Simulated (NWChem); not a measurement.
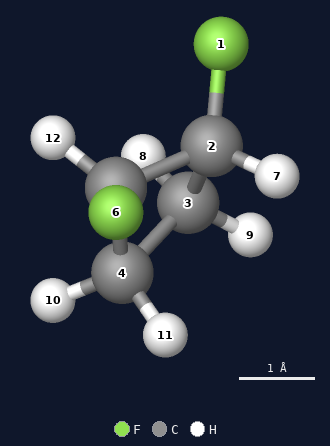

Fig. 1: The input geometry (ball-and-stick view, seen at a tilt; atoms are numbered from 1 in the order of the input).

# Energy and gradient calculation of C4H6F2 (part 1 of 2)

C4H6F2, SMILES FC1CCC1F, computed with PBE0/def2-SVP, RKS (NWChem 7.3.0).

The geometry comes from this level: PBE0-D4/def2-TZVP.

Input:
```
start struct
title "C4H6F2"
memory stack 880 mb heap 220 mb global 1100 mb
geometry units angstroms noautosym nocenter noautoz
F       -1.565700       1.327900       0.921000
C       -0.357200       0.779300       0.582900
C       -0.030500       0.621700      -0.903800
C        0.670000      -0.703800      -0.532300
C       -0.197400      -0.722400       0.728300
F        0.361000      -1.195400       1.886000
H        0.430600       1.308700       1.127400
H       -0.943100       0.449500      -1.476600
H        0.557000       1.404400      -1.379500
H        0.587100      -1.545100      -1.217400
H        1.717400      -0.547200      -0.269800
H       -1.152100      -1.232500       0.568000
end
basis spherical bse
* library def2-SVP
end
dft
xc pbe0
grid fine
convergence energy 1e-08
maxiter 100
mulliken
noprint "final vectors analysis"
end
task dft gradient
```

Hardware: 1 thread of AMD EPYC (Zen 5), 16 GiB of memory available, shared host.

Launched with:
```bash
nwchem struct.nw > struct.out
```

Output:
```
Northwest Computational Chemistry Package (NWChem) 7.3.0
             --------------------------------------------------------

           Job information
           ---------------

    nwchem branch   = 7.3.0
    use scalapack   = T
    input           = struct.nw
    prefix          = struct.
    data base       = ./struct.db
    status          = startup
    nproc           =        1

           Memory information
           ------------------

    heap     =     28835840 doubles =      220.0 Mbytes
    stack    =    115343357 doubles =      880.0 Mbytes
    global   =    144179200 doubles =     1100.0 Mbytes (distinct from heap & stack)
    total    =    288358397 doubles =     2200.0 Mbytes
    verify   = yes
    hardfail = no

           Directory information
           ---------------------

  0 permanent = .
  0 scratch   = .

                                NWChem Input Module
                                -------------------

                                      C4H6F2
                                      ------

 Scaling coordinates for geometry "geometry" by  1.889725989
 (inverse scale =  0.529177249)

                             Geometry "geometry" -> ""
                             -------------------------

 Output coordinates in angstroms (scale by  1.889725989 to convert to a.u.)

  No.       Tag          Charge          X              Y              Z
 ---- ---------------- ---------- -------------- -------------- --------------
    1 F                    9.0000    -1.56570000     1.32790000     0.92100000
    2 C                    6.0000    -0.35720000     0.77930000     0.58290000
    3 C                    6.0000    -0.03050000     0.62170000    -0.90380000
    4 C                    6.0000     0.67000000    -0.70380000    -0.53230000
    5 C                    6.0000    -0.19740000    -0.72240000     0.72830000
    6 F                    9.0000     0.36100000    -1.19540000     1.88600000
    7 H                    1.0000     0.43060000     1.30870000     1.12740000
    8 H                    1.0000    -0.94310000     0.44950000    -1.47660000
    9 H                    1.0000     0.55700000     1.40440000    -1.37950000
   10 H                    1.0000     0.58710000    -1.54510000    -1.21740000
   11 H                    1.0000     1.71740000    -0.54720000    -0.26980000
   12 H                    1.0000    -1.15210000    -1.23250000     0.56800000

      Atomic Mass
      -----------

      F                 18.998400
      C                 12.000000
      H                  1.007825

 Effective nuclear repulsion energy (a.u.)     249.9023079936

            Nuclear Dipole moment (a.u.)
            ----------------------------
        X                 Y               Z
 ---------------- ---------------- ----------------
   -17.2645366317     1.6612581166    41.3201815485

            XYZ format geometry
            -------------------
    12
 geometry
 F                    -1.56570000     1.32790000     0.92100000
 C                    -0.35720000     0.77930000     0.58290000
 C                    -0.03050000     0.62170000    -0.90380000
 C                     0.67000000    -0.70380000    -0.53230000
 C                    -0.19740000    -0.72240000     0.72830000
 F                     0.36100000    -1.19540000     1.88600000
 H                     0.43060000     1.30870000     1.12740000
 H                    -0.94310000     0.44950000    -1.47660000
 H                     0.55700000     1.40440000    -1.37950000
 H                     0.58710000    -1.54510000    -1.21740000
 H                     1.71740000    -0.54720000    -0.26980000
 H                    -1.15210000    -1.23250000     0.56800000

 ==============================================================================
                                internuclear distances
 ------------------------------------------------------------------------------
       center one      |      center two      | atomic units |  angstroms
 ------------------------------------------------------------------------------
    2 C                |   1 F                |     2.58813  |     1.36958
    3 C                |   2 C                |     2.89187  |     1.53031
    4 C                |   3 C                |     2.91879  |     1.54456
    5 C                |   2 C                |     2.86702  |     1.51716
    5 C                |   4 C                |     2.89186  |     1.53031
    6 F                |   5 C                |     2.58817  |     1.36960
    7 H                |   2 C                |     2.06782  |     1.09425
    8 H                |   3 C                |     2.06196  |     1.09114
    9 H                |   3 C                |     2.05630  |     1.08815
   10 H                |   4 C                |     2.05626  |     1.08813
   11 H                |   4 C                |     2.06186  |     1.09109
   12 H                |   5 C                |     2.06780  |     1.09423
 ------------------------------------------------------------------------------
                         number of included internuclear distances:         12
 ==============================================================================

 ==============================================================================
                                 internuclear angles
 ------------------------------------------------------------------------------
        center 1       |       center 2       |       center 3       |  degrees
 ------------------------------------------------------------------------------
    1 F                |   2 C                |   3 C                |   118.00
    1 F                |   2 C                |   5 C                |   117.76
    1 F                |   2 C                |   7 H                |   108.58
    3 C                |   2 C                |   5 C                |    88.21
    3 C                |   2 C                |   7 H                |   112.31
    5 C                |   2 C                |   7 H                |   110.82
    2 C                |   3 C                |   4 C                |    87.22
    2 C                |   3 C                |   8 H                |   110.35
    2 C                |   3 C                |   9 H                |   117.77
    4 C                |   3 C                |   8 H                |   111.72
    4 C                |   3 C                |   9 H                |   118.53
    8 H                |   3 C                |   9 H                |   109.61
    3 C                |   4 C                |   5 C                |    87.22
    3 C                |   4 C                |  10 H                |   118.52
    3 C                |   4 C                |  11 H                |   111.72
    5 C                |   4 C                |  10 H                |   117.78
    5 C                |   4 C                |  11 H                |   110.35
   10 H                |   4 C                |  11 H                |   109.61
    2 C                |   5 C                |   4 C                |    88.21
    2 C                |   5 C                |   6 F                |   117.76
    2 C                |   5 C                |  12 H                |   110.82
    4 C                |   5 C                |   6 F                |   118.00
    4 C                |   5 C                |  12 H                |   112.30
    6 F                |   5 C                |  12 H                |   108.58
 ------------------------------------------------------------------------------
                            number of included internuclear angles:         24
 ==============================================================================

 Summary of "ao basis" -> "" (spherical)
 ------------------------------------------------------------------------------
       Tag                 Description            Shells   Functions and Types
 ---------------- ------------------------------  ------  ---------------------
 *                          def2-SVP                  on all atoms

                                 NWChem DFT Module
                                 -----------------

                                      C4H6F2

                      Basis "ao basis" -> "ao basis" (spherical)
                      -----
  [basis functions not shown]

 Summary of "ao basis" -> "ao basis" (spherical)
 ------------------------------------------------------------------------------
       Tag                 Description            Shells   Functions and Types
 ---------------- ------------------------------  ------  ---------------------
 F                          def2-SVP                 6       14   3s2p1d
 C                          def2-SVP                 6       14   3s2p1d
 H                          def2-SVP                 3        5   2s1p

 Summary of "ao basis" -> "ao basis" (spherical)
 ------------------------------------------------------------------------------
       Tag                 Description            Shells   Functions and Types
 ---------------- ------------------------------  ------  ---------------------
 F                          def2-SVP                 6       14   3s2p1d
 C                          def2-SVP                 6       14   3s2p1d
 H                          def2-SVP                 3        5   2s1p

  Caching 1-el integrals
  itol2e modified to match energy
  convergence criterion.
  tol_rho modified to match energy
  convergence criterion.

            General Information
            -------------------
          SCF calculation type: DFT
          Wavefunction type:  closed shell.
          No. of atoms     :    12
          No. of electrons :    48
           Alpha electrons :    24
            Beta electrons :    24
          Charge           :     0
          Spin multiplicity:     1
          Use of symmetry is: off; symmetry adaption is: off
          Maximum number of iterations: 100
          AO basis - number of functions:   114
                     number of shells:    54
          Convergence on energy requested:  1.00D-08
          Convergence on density requested:  1.00D-05
          Convergence on gradient requested:  5.00D-04

              XC Information
              --------------
                         PBE0 Method XC Functional
                     Hartree-Fock (Exact) Exchange  0.250
          PerdewBurkeErnzerhof Exchange Functional  0.750
            Perdew 1991 LDA Correlation Functional  1.000 local
           PerdewBurkeErnz. Correlation Functional  1.000 non-local
```

Timing: the NWChem run behind this (12 atoms in its input) took 22 s of wall time on one thread of AMD EPYC 9R45 (Zen 5). The machine was shared with other jobs, which can slow a run.
